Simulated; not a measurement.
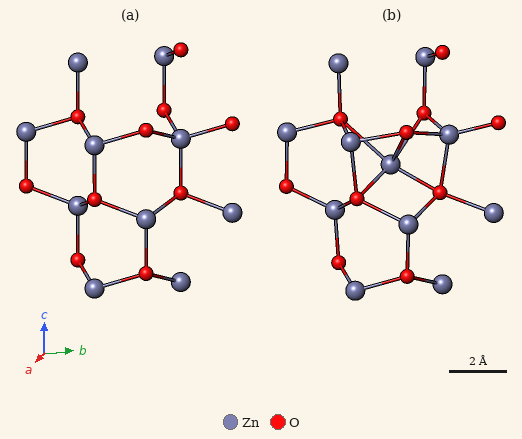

Left: perfect ZnO. Right: the same region with one point defect, after relaxing the atoms in a supercell of 192 sites. A ball-and-stick model of the atoms within 4.6 Å of one point, in a slice 3.4 Å thick across the line of sight, seen slightly off an axis.

Theory: DFT, PBEsol, PAW, plane waves. (plane-wave cutoff 420 eV; k-point mesh 1 × 1 × 1; mesh shifted by (0.25, 0.25, 0.25); no spin polarisation) Fermi-Dirac smearing of 0.01 eV. The axes drawn are those of the host's conventional cell.

### Which defect is it?

An extra zinc atom is put between the host's atoms (an interstitial).

The charge state of the cell is 0.

### How does the lattice respond?

The Zn atom starts with 3 Zn at 1.89 to 1.90 Å, 3 O at 1.89 Å around its place and ends with 6 O at 2.02 to 2.40 Å, 3 Zn at 2.42 Å. Of the host's atoms, a zinc atom moves furthest from its site, by 0.31 Å. The Zn atom itself moves 0.89 Å from where it was put.

Timing: the PBEsol relaxation behind this (193 atoms in its input) took 21 s (wall time) on one NVIDIA GB200 GPU, with 8 threads of Arm Neoverse V2. The machine was shared, so the time is rough. The program was a development build.
